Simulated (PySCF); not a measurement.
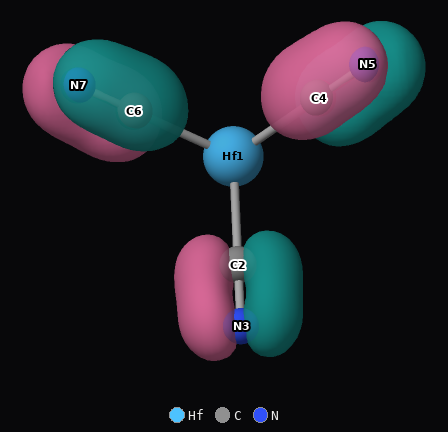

The picture shows: C3HfN3 (charge +1). The HOMO−1 at ±0.1 Å⁻³ᐟ² (teal and pink are the two phases), seen across its widest extent.

Core potentials replace the inner electrons of Hf.

Theory: RKS PBE0, Hf def2-SVP with ECP60, C def2-SVP, N def2-SVP; non-relativistic Hamiltonian with scalar-relativistic core potentials where named; density fitting (PySCF 2.14.0).

```xyz
7

Hf    0.0000    0.0000   -0.8283
C     1.9093    0.0000    0.0805
N     2.9954    0.0000    0.5155
C    -0.9547    1.6535    0.0805
N    -1.4977    2.5941    0.5155
C    -0.9547   -1.6535    0.0805
N    -1.4977   -2.5941    0.5155
```

> Where does this orbital lie, and at what energy?

By Hirshfeld shares it lies mainly on N7 (about 20 %), N5 (about 20 %), C4 (about 20 %), C6 (about 20 %), N3 (about 10 %) and C2 (about 10 %). It is one of a degenerate set, so its orientation is arbitrary. Its energy is −15.37 eV.

Time and hardware: the PySCF run behind this (7 atoms in its input) needed 17 s on 2 threads of Arm Neoverse V1. The host was shared, so the time is rough.
